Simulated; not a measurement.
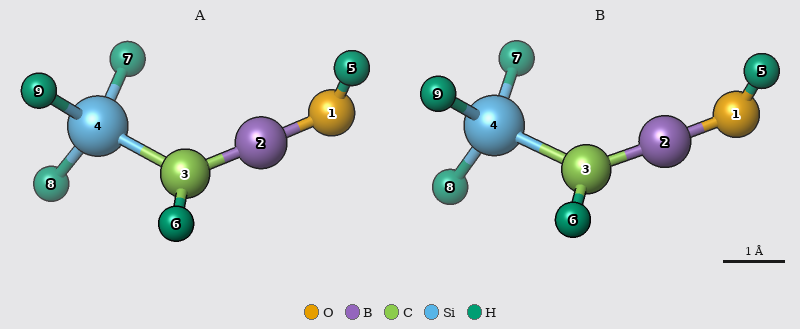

Two geometries of CH₅BOSi, drawn at one scale. One is the start of a relaxation, the other its converged end. The picture is a ball-and-stick view, seen at a tilt.

The calculation used RKS PBE0-D4/def2-TZVP. Settings: force threshold 0.005 eV/Å; at most 200 steps.

Which of the two is the end point?

Structure A is the relaxed one. H7 moves most after the best rigid fit: 0.19 Å. By element the largest moves are H 0.19 Å, O 0.11 Å, C 0.08 Å, B 0.07 Å, Si 0.07 Å. Some distances before and after: C3–Si4 1.866 → 1.834 Å, Si4–H7 1.469 → 1.491 Å, O1–B2 1.300 → 1.313 Å, B2–C3 1.392 → 1.383 Å. Bond angles that change, for instance: Si4–C3–H6 113.3° → 120.2°, B2–C3–Si4 123.9° → 117.2°, B2–O1–H5 122.2° → 116.5°. Over 9 accepted moves (10 points after the start) the energy falls by 0.060 eV. Largest force component: 0.87 eV/Å at the start, 0.0033 eV/Å at the end. The line search rejected the trial step at point 2 of the run, counted from 0.

Cost: the PBE0-D4/def2-TZVP relaxation behind this (9 atoms in its input) needed 33 s of wall time on 2 threads of Arm Neoverse V2. Launch command: `dft run in.yaml --threads 2 --pin off --events-out ev --progress --plain --max-ram 4352MiB`. The host was shared, so the time is rough. The program was a development build.
